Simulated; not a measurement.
# Emission and its phonon sideband, S = 23.3

A model of a colour centre with displaced harmonic modes; the modes are chosen for illustration and stand for no material. The left panel shows two vibrations and how strongly an electronic transition excites each, the right one the spectrum that follows at 150 K. The transition without any vibration lies at 7.957 eV (dashed).

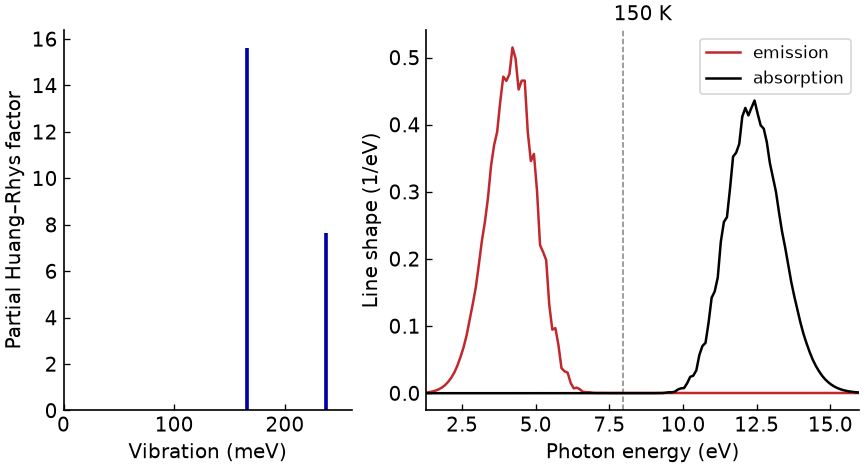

The Huang–Rhys factors add up to 23.26, the mean number of quanta that the transition leaves behind at low temperature. The mode at 166.0 meV carries the largest part of the relaxation energy, which is 4.40 eV in all. At absolute zero the zero-phonon line has a share exp(−23.26) = 7.9 × 10⁻¹¹ of the line shape, before the factor of the photon energy that emission and absorption add, so the spectrum is all sideband. Emission peaks at 4.210 eV and absorption at 12.426 eV, on either side of the zero-phonon line.

Unless a measurement is named, the values are calculated.

Run time: 2.7 s on 1 thread of Arm Neoverse N1, shared host (sum-sidebands (post-processing)).
